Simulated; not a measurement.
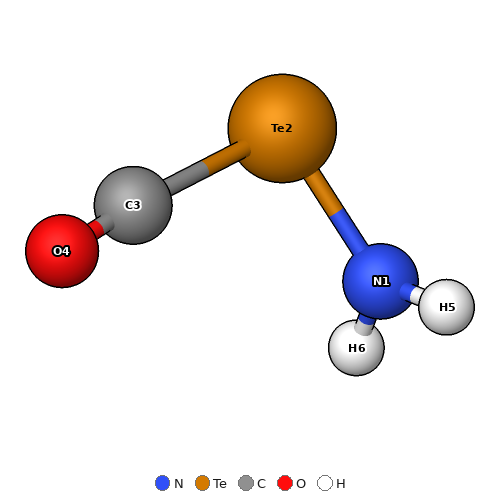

The system is CH2NOTe, SMILES N[Te][C+]=O, charge +1; the picture shows the reference structure. The first coordinate is: bond length N1–Te2; the second: bond length N1–H6. Nothing is relaxed (all other coordinates rigid). The scan uses a 15 × 15 grid. Points are written as (first, second). Energies are in eV, from the lowest grid point. The reference is spin-restricted, which grows unreliable where a bond is stretched far. These are results of RKS B3LYP-D4/def2-TZVP, not measurements.

Its coordinates:

```xyz
6

N    -0.6144    1.1332   -0.2695
Te    0.8228    0.6500    0.9236
C     0.9166   -1.5243    0.4451
O     0.8992   -2.6032    0.1492
H    -0.4429    1.3333   -1.2446
H    -1.5813    1.0110   -0.0038
```

Range: bond length N1–Te2 from 1.621 to 2.508 Å; bond length N1–H6 from 0.828 to 1.515 Å.

Q: What will the energy surface look like?

A: The lowest grid point is at (1.938 Å, 1.025 Å). It is the only kind of minimum in the scanned range. The highest grid point, (1.621 Å, 1.515 Å), lies 4.32 eV above the lowest. Round the minimum the two coordinates are nearly uncoupled.

| bond length N1–H6 ↓, bond length N1–Te2 → | 1.621 | 1.684 | 1.747 | 1.811 | 1.874 | 1.938 | 2.001 | 2.064 | 2.128 | 2.191 | 2.255 | 2.318 | 2.381 | 2.445 | 2.508 |
| --- | --- | --- | --- | --- | --- | --- | --- | --- | --- | --- | --- | --- | --- | --- | --- |
| 1.515 | 4.32 | 3.39 | 2.80 | 2.45 | 2.29 | 2.26 | 2.34 | 2.49 | 2.69 | 2.93 | 3.18 | 3.45 | 3.72 | 3.98 | 4.24 |
| 1.466 | 4.08 | 3.14 | 2.54 | 2.18 | 2.02 | 1.99 | 2.07 | 2.21 | 2.42 | 2.65 | 2.91 | 3.17 | 3.44 | 3.71 | 3.97 |
| 1.417 | 3.83 | 2.89 | 2.28 | 1.92 | 1.75 | 1.72 | 1.79 | 1.94 | 2.14 | 2.37 | 2.63 | 2.89 | 3.16 | 3.43 | 3.69 |
| 1.368 | 3.58 | 2.63 | 2.02 | 1.65 | 1.48 | 1.44 | 1.51 | 1.66 | 1.86 | 2.09 | 2.35 | 2.61 | 2.88 | 3.15 | 3.41 |
| 1.319 | 3.33 | 2.38 | 1.76 | 1.38 | 1.21 | 1.17 | 1.24 | 1.38 | 1.58 | 1.81 | 2.07 | 2.34 | 2.61 | 2.88 | 3.14 |
| 1.270 | 3.09 | 2.12 | 1.50 | 1.12 | 0.94 | 0.90 | 0.97 | 1.11 | 1.31 | 1.54 | 1.80 | 2.07 | 2.34 | 2.61 | 2.87 |
| 1.221 | 2.85 | 1.88 | 1.25 | 0.87 | 0.69 | 0.65 | 0.71 | 0.86 | 1.06 | 1.29 | 1.55 | 1.81 | 2.09 | 2.36 | 2.62 |
| 1.172 | 2.64 | 1.66 | 1.03 | 0.64 | 0.46 | 0.42 | 0.48 | 0.62 | 0.82 | 1.05 | 1.31 | 1.58 | 1.85 | 2.13 | 2.39 |
| 1.123 | 2.45 | 1.48 | 0.84 | 0.45 | 0.26 | 0.22 | 0.28 | 0.43 | 0.62 | 0.86 | 1.12 | 1.39 | 1.66 | 1.93 | 2.20 |
| 1.074 | 2.32 | 1.34 | 0.70 | 0.31 | 0.12 | 0.07 | 0.14 | 0.28 | 0.48 | 0.71 | 0.97 | 1.24 | 1.51 | 1.79 | 2.06 |
| 1.025 | 2.25 | 1.27 | 0.63 | 0.24 | 0.05 | 0.00 | 0.06 | 0.20 | 0.40 | 0.63 | 0.89 | 1.17 | 1.44 | 1.72 | 1.99 |
| 0.975 | 2.29 | 1.30 | 0.65 | 0.26 | 0.07 | 0.02 | 0.09 | 0.23 | 0.43 | 0.66 | 0.92 | 1.19 | 1.47 | 1.75 | 2.02 |
| 0.926 | 2.45 | 1.46 | 0.82 | 0.42 | 0.23 | 0.18 | 0.25 | 0.39 | 0.59 | 0.82 | 1.08 | 1.35 | 1.63 | 1.91 | 2.18 |
| 0.877 | 2.80 | 1.81 | 1.16 | 0.77 | 0.57 | 0.53 | 0.59 | 0.73 | 0.93 | 1.16 | 1.43 | 1.70 | 1.98 | 2.26 | 2.53 |
| 0.828 | 3.39 | 2.40 | 1.75 | 1.36 | 1.16 | 1.12 | 1.18 | 1.32 | 1.52 | 1.76 | 2.02 | 2.29 | 2.57 | 2.86 | 3.13 |

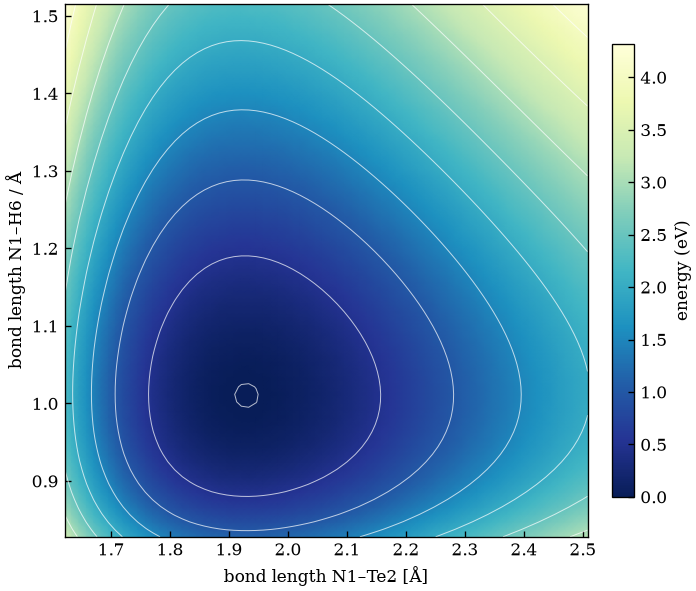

The picture shows a smooth colour map with a few white contour lines. Between grid points the surface is interpolated.

Time for the 225 points that were run: 39 min on 1 thread of Arm Neoverse N1, with other jobs on the host.
